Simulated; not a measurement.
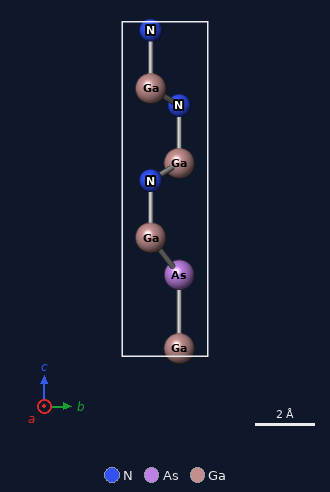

Fig. 1: The input geometry (ball-and-stick view of the cell of the calculation, along the a axis). An atom can appear more than once, as a periodic image. Near neighbours in the periodic cell (some may lie outside the picture): N has 4 Ga at 1.96 to 2.05 Å; As has 4 Ga at 2.34 to 2.52 Å; Ga has 4 N at 1.98 to 2.05 Å; Ga has 3 As at 2.34 Å and 1 N at 1.96 Å; Ga has 1 As at 2.52 Å and 3 N at 2.04 Å.

## Geometry relaxation, with input and output: Ga$_{4}$AsN$_{3}$ (part 1 of 2)

- system: Ga$_{4}$AsN$_{3}$ (8 atoms in the cell)
- method: DFT, r2SCAN, plane waves, PAW, no spin polarisation

The structure was built on a prototype by a generator; it need not be a known phase. The geometry comes from this level: PBE.

Input file:
```yaml
crystal:
  lattice:
    - [3.3926070435, 0.0, 0.0]
    - [-1.6963035217, 2.9380838848, 0.0]
    - [0.0, 0.0, 11.4696766045]
  atoms:
    - { symbol: "N", position: [0.6666666667, 0.3333333333, -0.0250934236] }
    - { symbol: "N", position: [0.6666666667, 0.3333333333, 0.5256129205] }
    - { symbol: "N", position: [0.3333333333, 0.6666666667, 0.7499761969] }
    - { symbol: As, position: [0.3333333333, 0.6666666667, 0.2432496407] }
    - { symbol: Ga, position: [0.6666666667, 0.3333333333, 0.8008236752] }
    - { symbol: Ga, position: [0.6666666667, 0.3333333333, 0.3548190605] }
    - { symbol: Ga, position: [0.3333333333, 0.6666666667, 0.5771773099] }
    - { symbol: Ga, position: [0.3333333333, 0.6666666667, 0.0234346199] }
kpoints:
  mp_grid: { grid: [12, 12, 2] }
hamiltonian:
  xc: r2scan
scf:
  occupations: { method: fermi_dirac, width: 0.02 }
relax:
  f_tol: 0.005
  cell: {}
```

Run on 4 threads of Arm Neoverse V2, 24 GiB of memory available, shared host.

Run as:
```bash
dft run input.yaml --threads 4 --pin off --max-ram 6451MiB --backend cpu --events-out ev --progress --plain --runs-dir out
```

Output:
```
Engine: dft, aarch64-unknown-linux-gnu
Pseudopotentials: kind: paw
Pseudopotential: N, paw, valence charge 5, recommended cutoff 500 eV (meta_gga), N.paw
Pseudopotential: As, paw, valence charge 15, recommended cutoff 500 eV (meta_gga), As.paw
Pseudopotential: Ga, paw, valence charge 13, recommended cutoff 500 eV (meta_gga), Ga.paw
Functional definition: r2SCAN
  parameter k0 = 0.174
  parameter k1 = 0.065
  parameter a1 = 4.9479
  exchange = r2scan_x(k0 = k0, k1 = k1, a1 = a1)
  correlation = r2scan_c
Crystal: 8 atoms, lattice volume = 114.327 Å³
Basis set: ecut = 500 eV, 2921 PW (Γ), exchange–correlation on 100×100×360 points (64 copies of the dense FFT grid, shifted against one another)
Bands: 50, of which v1, the nominal top of the filled ones, is band 41 counted from 1 (40 counted from 0)
Symmetry: 6 space group operations
Space group: P3m1 (ITA 156), of the structure as read, at distance tolerance 4.9e-5 Å
k-points: 38 of 288 (time reversal used)
Non-local potential: N, projectors of the file, l = 0: 2, l = 1: 2, l = 2: 1
Non-local potential: As, projectors of the file, l = 0: 2, l = 1: 2, l = 2: 3, l = 3: 1
Non-local potential: Ga, projectors of the file, l = 0: 2, l = 1: 2, l = 2: 3, l = 3: 1
PAW form: soft (Blöchl's): semilocal exchange-correlation on the pseudo side does not see the compensation charge
PAW frozen core: N, regenerated for the run's functional (the file was generated under x = pbe(κ = 0.804, μ = 0.2195149727645171), c = pbe(β = 0.06672455060314922))
PAW frozen core: As, regenerated for the run's functional (the file was generated under x = pbe(κ = 0.804, μ = 0.2195149727645171), c = pbe(β = 0.06672455060314922))
PAW frozen core: Ga, regenerated for the run's functional (the file was generated under x = pbe(κ = 0.804, μ = 0.2195149727645171), c = pbe(β = 0.06672455060314922))
PAW one-centre angular grid: N, 302 points (default); XC on 160 Gauss nodes
PAW one-centre angular grid: As, 590 points (default); XC on 160 Gauss nodes
PAW one-centre angular grid: Ga, 590 points (default); XC on 160 Gauss nodes
Initial density: superposition of atomic densities (neutral atoms: chi_scale 0, normalization atom), corrected by the library's trained network
Initial wavefunctions: pseudopotential atomic-orbital guess
Functional: x = r2scan, c = r2scan; τ floored in thin density (d = 2e-4 eV/Å³)
SCF iter   1: F=—  HF=-21182.508726 eV  |F-HF|=—  |Δ(HF+E_count)|=         —  Δρ=1.31e-2  dr2=5.02e-1  dr2_τ=1.71e-1  ethr=1.77e-3  ⟨swp⟩=6.3  Hψ=7892  notcnv=0
preconditioner: auto → LDOS  [insulator: Δε(μ)=0.173 eV  Ē_g=16.492 eV  σ=0.020 eV  W_gap=0.85  n_scr=38 (ndim 8)  ℏωp=29.5 eV  f_vac=0.016  D(μ)=0.30/eV (n_scr^D=2)  ε∞_Penn≈4.2  β→1.0]
SCF iter   2: F=—  HF=-21182.839502 eV  |F-HF|=—  |Δ(HF+E_count)|=   3.31e-1  Δρ=1.67e-2  dr2=2.00e0  dr2_τ=2.03e-2  ethr=6.13e-4  ⟨swp⟩=3.8  Hψ=4383  notcnv=0  defer=70  recentre
SCF iter   3: F=—  HF=-21182.521482 eV  |F-HF|=—  |Δ(HF+E_count)|=   3.18e-1  Δρ=4.33e-3  dr2=3.55e-2  dr2_τ=1.37e-4  ethr=6.13e-4  ⟨swp⟩=3.0  Hψ=3956  notcnv=0  defer=96
SCF iter   4: F=—  HF=-21182.524151 eV  |F-HF|=—  |Δ(HF+E_count)|=   2.67e-3  Δρ=3.22e-3  dr2=2.11e-2  dr2_τ=1.40e-3  ethr=4.33e-5  ⟨swp⟩=3.3  Hψ=3242  notcnv=0  defer=100
automatic band count: iteration 4 solves 49 bands in place of 50: the levels show a gap, and the empty bands left out lie too high to hold charge; the band table lists the bands solved (type scf.n_extra_bands for more)
SCF iter   5: F=—  HF=-21182.517517 eV  |F-HF|=—  |Δ(HF+E_count)|=   6.63e-3  Δρ=7.01e-4  dr2=7.36e-4  dr2_τ=2.61e-5  ethr=2.58e-5  ⟨swp⟩=5.7  Hψ=5150  notcnv=0  defer=86
automatic band count: iteration 5 solves 50 bands in place of 49: the levels no longer show a gap clear of their residuals, so the SCF keeps every band
SCF iter   6: F=—  HF=-21182.517387 eV  |F-HF|=—  |Δ(HF+E_count)|=   1.29e-4  Δρ=2.19e-4  dr2=6.30e-5  dr2_τ=6.59e-6  ethr=8.97e-7  ⟨swp⟩=2.0  Hψ=2551  notcnv=0  defer=86
SCF iter   7: F=—  HF=-21182.517383 eV  |F-HF|=—  |Δ(HF+E_count)|=   3.95e-6  Δρ=1.02e-4  dr2=1.29e-5  dr2_τ=4.33e-7  ethr=7.68e-8  ⟨swp⟩=2.0  Hψ=2926  notcnv=0  defer=86
SCF iter   8: F=—  HF=-21182.517384 eV  |F-HF|=—  |Δ(HF+E_count)|=   3.49e-7  Δρ=4.67e-5  dr2=2.82e-6  dr2_τ=8.83e-8  ethr=1.57e-8  ⟨swp⟩=2.0  Hψ=2579  notcnv=0  defer=86
SCF iter   9: F=—  HF=-21182.517384 eV  |F-HF|=—  |Δ(HF+E_count)|=   8.48e-9  Δρ=2.43e-5  dr2=8.16e-7  dr2_τ=2.22e-8  ethr=3.44e-9  ⟨swp⟩=2.0  Hψ=3067  notcnv=0  defer=86
SCF iter  10: F=—  HF=-21182.517384 eV  |F-HF|=—  |Δ(HF+E_count)|=   3.07e-8  Δρ=8.66e-6  dr2=1.21e-7  dr2_τ=1.94e-9  ethr=9.95e-10  ⟨swp⟩=2.0  Hψ=3018  notcnv=0  defer=86
SCF iter  11: F=-21182.517384 eV  HF=-21182.517384 eV  |F-HF|=4.11e-9  |Δ(HF+E_count)|=   1.13e-8  Δρ=2.47e-6  dr2=6.53e-9  dr2_τ=4.91e-10  ethr=1.22e-10  ⟨swp⟩=4.0  Hψ=6354  notcnv=0
SCF 1 converged in 11 iterations: F = -21182.517384 eV  dr2 = 6.53e-9
  greatest PAW one-centre occupation: 0.999 electrons in one spin orbital (limit 2), on the As atom at site 3 (counted from 0), in its partial waves of l = 2
relax step   1: F+E_penalty+E_count = -21182.51738369 eV  Δ(F+E_penalty+E_count) = +0.000e0 eV  max|allowed force component| = 3.585e-1 eV/Å  Δτ_max = 0.0000 Å  P = -4.834 GPa  Ω = 114.327 Å³  (11 SCF iters, dr2 threshold 1.00e-7 eV, accepted)
Crystal: 8 atoms, lattice volume = 111.325 Å³
Basis set: ecut = 500 eV, 2837 PW (Γ), exchange–correlation on 100×100×360 points (64 copies of the dense FFT grid, shifted against one another)
Initial density: handed on by an earlier stage of this run
Initial wavefunctions: those handed on with the density
iter 1 solved again at ethr=8.49e-5 eV; its pass at ethr=3.10e-3 eV (dr2=6.96e-2 eV) is discarded
SCF iter   1: F=—  HF=-21182.562405 eV  |F-HF|=—  |Δ(HF+E_count)|=         —  Δρ=3.67e-3  dr2=6.98e-2  dr2_τ=1.60e-2  ethr=8.49e-5  ⟨swp⟩=2.4  Hψ=8415  notcnv=0
preconditioner: auto → LDOS  [insulator: Δε(μ)=0.069 eV  Ē_g=16.563 eV  σ=0.020 eV  W_gap=0.65  n_scr=38 (ndim 8)  ℏωp=29.9 eV  f_vac=0.014  D(μ)=1.18/eV (n_scr^D=4)  ε∞_Penn≈4.3  β→1.0]
SCF iter   2: F=—  HF=-21182.585424 eV  |F-HF|=—  |Δ(HF+E_count)|=   2.30e-2  Δρ=1.90e-3  dr2=1.09e-2  dr2_τ=2.90e-4  ethr=8.49e-5  ⟨swp⟩=4.3  Hψ=3937  notcnv=0
SCF iter   3: F=—  HF=-21182.583493 eV  |F-HF|=—  |Δ(HF+E_count)|=   1.93e-3  Δρ=9.03e-4  dr2=1.03e-3  dr2_τ=7.54e-5  ethr=1.33e-5  ⟨swp⟩=2.7  Hψ=3749  notcnv=0  defer=74
SCF iter   4: F=—  HF=-21182.583242 eV  |F-HF|=—  |Δ(HF+E_count)|=   2.52e-4  Δρ=2.72e-4  dr2=1.07e-4  dr2_τ=1.01e-5  ethr=1.25e-6  ⟨swp⟩=2.0  Hψ=3316  notcnv=0  defer=74
SCF iter   5: F=—  HF=-21182.583235 eV  |F-HF|=—  |Δ(HF+E_count)|=   7.02e-6  Δρ=1.30e-4  dr2=2.19e-5  dr2_τ=1.28e-6  ethr=1.30e-7  ⟨swp⟩=2.0  Hψ=3005  notcnv=0  defer=74
SCF iter   6: F=—  HF=-21182.583233 eV  |F-HF|=—  |Δ(HF+E_count)|=   1.26e-6  Δρ=6.98e-5  dr2=8.04e-6  dr2_τ=7.31e-8  ethr=2.67e-8  ⟨swp⟩=2.0  Hψ=3083  notcnv=0  defer=74
SCF iter   7: F=—  HF=-21182.583233 eV  |F-HF|=—  |Δ(HF+E_count)|=  5.17e-10  Δρ=3.20e-5  dr2=1.29e-6  dr2_τ=6.96e-8  ethr=9.80e-9  ⟨swp⟩=2.0  Hψ=3037  notcnv=0  defer=74
SCF iter   8: F=-21182.583233 eV  HF=-21182.583233 eV  |F-HF|=1.26e-7  |Δ(HF+E_count)|=   6.16e-8  Δρ=9.57e-6  dr2=1.91e-7  dr2_τ=3.41e-9  ethr=9.76e-10  ⟨swp⟩=4.0  Hψ=6478  notcnv=0
SCF 2 converged in 8 iterations: F = -21182.583233 eV  dr2 = 1.91e-7
relax step   2: F+E_penalty+E_count = -21182.58323327 eV  Δ(F+E_penalty+E_count) = -6.585e-2 eV  max|allowed force component| = 1.610e-1 eV/Å  Δτ_max = 0.0171 Å  P = -1.439 GPa  Ω = 111.325 Å³  energy of the carried Pulay correction = +1.359e-3 eV  (8 SCF iters, dr2 threshold 8.00e-7 eV, accepted)
Crystal: 8 atoms, lattice volume = 110.140 Å³
Basis set: ecut = 500 eV, 2789 PW (Γ), exchange–correlation on 100×100×360 points (64 copies of the dense FFT grid, shifted against one another)
iter 1 solved again at ethr=2.89e-5 eV; its pass at ethr=3.10e-3 eV (dr2=2.37e-2 eV) is discarded
SCF iter   1: F=—  HF=-21182.588139 eV  |F-HF|=—  |Δ(HF+E_count)|=         —  Δρ=1.84e-3  dr2=2.36e-2  dr2_τ=2.66e-3  ethr=2.89e-5  ⟨swp⟩=2.2  Hψ=6601  notcnv=0
automatic band count: iteration 1 solves 47 bands in place of 50: the levels show a gap, and the empty bands left out lie too high to hold charge; the band table lists the bands solved (type scf.n_extra_bands for more)
preconditioner: auto → LDOS  [insulator: Δε(μ)=0.069 eV  Ē_g=15.748 eV  σ=0.020 eV  W_gap=0.65  n_scr=38 (ndim 8)  ℏωp=30.0 eV  f_vac=0.016  D(μ)=1.18/eV (n_scr^D=4)  ε∞_Penn≈4.6  β→1.0]
SCF iter   2: F=—  HF=-21182.590703 eV  |F-HF|=—  |Δ(HF+E_count)|=   2.56e-3  Δρ=9.24e-4  dr2=4.81e-3  dr2_τ=9.42e-5  ethr=2.88e-5  ⟨swp⟩=3.3  Hψ=2613  notcnv=0
SCF iter   3: F=—  HF=-21182.590194 eV  |F-HF|=—  |Δ(HF+E_count)|=   5.09e-4  Δρ=3.76e-4  dr2=4.74e-4  dr2_τ=5.58e-6  ethr=5.87e-6  ⟨swp⟩=2.7  Hψ=3117  notcnv=0
SCF iter   4: F=—  HF=-21182.590134 eV  |F-HF|=—  |Δ(HF+E_count)|=   6.00e-5  Δρ=1.00e-4  dr2=1.48e-5  dr2_τ=5.95e-7  ethr=5.78e-7  ⟨swp⟩=6.2  Hψ=4942  notcnv=0  defer=74
automatic band count: iteration 4 solves 50 bands in place of 47: the levels no longer show a gap clear of their residuals, so the SCF keeps every band
SCF iter   5: F=—  HF=-21182.590130 eV  |F-HF|=—  |Δ(HF+E_count)|=   4.45e-6  Δρ=3.63e-5  dr2=3.62e-6  dr2_τ=1.41e-7  ethr=1.80e-8  ⟨swp⟩=2.0  Hψ=3504  notcnv=0  defer=74
SCF iter   6: F=-21182.590129 eV  HF=-21182.590129 eV  |F-HF|=3.31e-7  |Δ(HF+E_count)|=   2.29e-7  Δρ=1.79e-5  dr2=5.59e-7  dr2_τ=1.58e-8  ethr=9.76e-10  ⟨swp⟩=3.0  Hψ=7483  notcnv=0
SCF 3 converged in 6 iterations: F = -21182.590129 eV  dr2 = 5.59e-7
relax step   3: F+E_penalty+E_count = -21182.59012912 eV  Δ(F+E_penalty+E_count) = -6.896e-3 eV  max|allowed force component| = 3.797e-2 eV/Å  Δτ_max = 0.0078 Å  P = +0.111 GPa  Ω = 110.140 Å³  energy of the carried Pulay correction = +1.904e-3 eV  (6 SCF iters, dr2 threshold 8.00e-7 eV, accepted)
Crystal: 8 atoms, lattice volume = 110.196 Å³
iter 1 solved again at ethr=8.98e-6 eV; its pass at ethr=3.10e-3 eV (dr2=7.36e-3 eV) is discarded
SCF iter   1: F=—  HF=-21182.588317 eV  |F-HF|=—  |Δ(HF+E_count)|=         —  Δρ=1.85e-3  dr2=7.48e-3  dr2_τ=1.69e-3  ethr=8.98e-6  ⟨swp⟩=1.9  Hψ=6546  notcnv=0
automatic band count: iteration 1 solves 47 bands in place of 50: the levels show a gap, and the empty bands left out lie too high to hold charge; the band table lists the bands solved (type scf.n_extra_bands for more)
preconditioner: auto → LDOS  [insulator: Δε(μ)=0.063 eV  Ē_g=15.744 eV  σ=0.020 eV  W_gap=0.60  n_scr=38 (ndim 8)  ℏωp=30.0 eV  f_vac=0.018  D(μ)=1.29/eV (n_scr^D=4)  ε∞_Penn≈4.6  β→1.0]
SCF iter   2: F=—  HF=-21182.590070 eV  |F-HF|=—  |Δ(HF+E_count)|=   1.75e-3  Δρ=7.69e-4  dr2=1.67e-3  dr2_τ=5.50e-5  ethr=8.98e-6  ⟨swp⟩=3.1  Hψ=3430  notcnv=0
SCF iter   3: F=—  HF=-21182.589743 eV  |F-HF|=—  |Δ(HF+E_count)|=   3.27e-4  Δρ=2.68e-4  dr2=2.74e-4  dr2_τ=1.71e-6  ethr=2.03e-6  ⟨swp⟩=6.0  Hψ=5311  notcnv=0  defer=89
automatic band count: iteration 3 solves 50 bands in place of 47: the levels no longer show a gap clear of their residuals, so the SCF keeps every band
SCF iter   4: F=—  HF=-21182.589726 eV  |F-HF|=—  |Δ(HF+E_count)|=   1.76e-5  Δρ=1.12e-4  dr2=2.05e-5  dr2_τ=4.32e-7  ethr=3.34e-7  ⟨swp⟩=2.0  Hψ=2591  notcnv=0  defer=88
SCF iter   5: F=—  HF=-21182.589719 eV  |F-HF|=—  |Δ(HF+E_count)|=   6.21e-6  Δρ=3.99e-5  dr2=1.73e-6  dr2_τ=3.62e-8  ethr=2.50e-8  ⟨swp⟩=2.0  Hψ=3165  notcnv=0  defer=88
SCF iter   6: F=—  HF=-21182.589719 eV  |F-HF|=—  |Δ(HF+E_count)|=   2.41e-7  Δρ=1.45e-5  dr2=4.31e-7  dr2_τ=8.01e-9  ethr=2.11e-9  ⟨swp⟩=2.0  Hψ=3094  notcnv=0  defer=88
SCF iter   7: F=-21182.589719 eV  HF=-21182.589719 eV  |F-HF|=8.56e-8  |Δ(HF+E_count)|=   5.21e-8  Δρ=5.13e-6  dr2=1.06e-7  dr2_τ=1.20e-9  ethr=1.71e-10  ⟨swp⟩=4.0  Hψ=6426  notcnv=0
SCF 4 converged in 7 iterations: F = -21182.589719 eV  dr2 = 1.06e-7
relax step   4: F+E_penalty+E_count = -21182.58971905 eV  Δ(F+E_penalty+E_count) = +4.101e-4 eV  max|allowed force component| = 1.094e-1 eV/Å  Δτ_max = 0.0115 Å  P = +0.018 GPa  Ω = 110.196 Å³  energy of the carried Pulay correction = +1.879e-3 eV  (7 SCF iters, dr2 threshold 1.40e-7 eV, rejected (line search))
Crystal: 8 atoms, lattice volume = 110.203 Å³
iter 1 solved again at ethr=2.53e-6 eV; its pass at ethr=3.10e-3 eV (dr2=2.08e-3 eV) is discarded
SCF iter   1: F=—  HF=-21182.589861 eV  |F-HF|=—  |Δ(HF+E_count)|=         —  Δρ=1.13e-3  dr2=2.12e-3  dr2_τ=7.22e-4  ethr=2.53e-6  ⟨swp⟩=2.3  Hψ=6590  notcnv=0
preconditioner: auto → LDOS  [insulator: Δε(μ)=0.218 eV  Ē_g=16.629 eV  σ=0.020 eV  W_gap=0.54  n_scr=38 (ndim 8)  ℏωp=30.0 eV  f_vac=0.018  D(μ)=2.58/eV (n_scr^D=6)  ε∞_Penn≈4.3  β→1.0]
SCF iter   2: F=—  HF=-21182.590609 eV  |F-HF|=—  |Δ(HF+E_count)|=   7.48e-4  Δρ=4.73e-4  dr2=2.90e-4  dr2_τ=9.33e-6  ethr=2.53e-6  ⟨swp⟩=2.1  Hψ=3515  notcnv=0
SCF iter   3: F=—  HF=-21182.590554 eV  |F-HF|=—  |Δ(HF+E_count)|=   5.52e-5  Δρ=1.66e-4  dr2=9.13e-5  dr2_τ=9.81e-7  ethr=3.54e-7  ⟨swp⟩=2.0  Hψ=3159  notcnv=0
SCF iter   4: F=—  HF=-21182.590553 eV  |F-HF|=—  |Δ(HF+E_count)|=   7.82e-7  Δρ=1.24e-4  dr2=2.52e-5  dr2_τ=2.40e-7  ethr=1.11e-7  ⟨swp⟩=2.0  Hψ=3152  notcnv=0
SCF iter   5: F=—  HF=-21182.590541 eV  |F-HF|=—  |Δ(HF+E_count)|=   1.19e-5  Δρ=3.53e-5  dr2=2.39e-6  dr2_τ=1.63e-8  ethr=3.07e-8  ⟨swp⟩=2.0  Hψ=3141  notcnv=0
SCF iter   6: F=—  HF=-21182.590541 eV  |F-HF|=—  |Δ(HF+E_count)|=   2.25e-7  Δρ=1.33e-5  dr2=5.29e-7  dr2_τ=5.01e-9  ethr=2.91e-9  ⟨swp⟩=2.2  Hψ=3432  notcnv=0
SCF iter   7: F=—  HF=-21182.590541 eV  |F-HF|=—  |Δ(HF+E_count)|=   4.24e-8  Δρ=4.76e-6  dr2=5.77e-8  dr2_τ=1.27e-9  ethr=6.45e-10  ⟨swp⟩=2.0  Hψ=3107  notcnv=0
SCF iter   8: F=—  HF=-21182.590541 eV  |F-HF|=—  |Δ(HF+E_count)|=   4.35e-9  Δρ=9.29e-7  dr2=1.56e-9  dr2_τ=7.24e-11  ethr=7.03e-11  ⟨swp⟩=2.0  Hψ=3115  notcnv=0
SCF iter   9: F=—  HF=-21182.590541 eV  |F-HF|=—  |Δ(HF+E_count)|=  1.24e-10  Δρ=3.78e-7  dr2=2.01e-10  dr2_τ=4.09e-12  ethr=1.90e-12  ⟨swp⟩=2.0  Hψ=3459  notcnv=0
SCF iter  10: F=-21182.590541 eV  HF=-21182.590541 eV  |F-HF|=3.27e-11  |Δ(HF+E_count)|=  9.09e-11  Δρ=1.69e-7  dr2=3.67e-11  dr2_τ=4.32e-13  ethr=1.00e-12  ⟨swp⟩=4.0  Hψ=6527  notcnv=0
SCF 5 converged in 10 iterations: F = -21182.590541 eV  dr2 = 3.67e-11
relax step   5: F+E_penalty+E_count = -21182.59054110 eV  Δ(F+E_penalty+E_count) = -4.120e-4 eV  max|allowed force component| = 1.275e-2 eV/Å  Δτ_max = 0.0056 Å  P = +0.018 GPa  Ω = 110.203 Å³  energy of the carried Pulay correction = +1.875e-3 eV  (10 SCF iters, accepted)
Crystal: 8 atoms, lattice volume = 110.223 Å³
iter 1 solved again at ethr=3.37e-7 eV; its pass at ethr=3.10e-3 eV (dr2=2.76e-4 eV) is discarded
```

The r2SCAN relaxation behind this (8 atoms in its input) needed 84 s (wall time) on 4 threads of Arm Neoverse V2. The machine was shared with other jobs. The program was a development build.
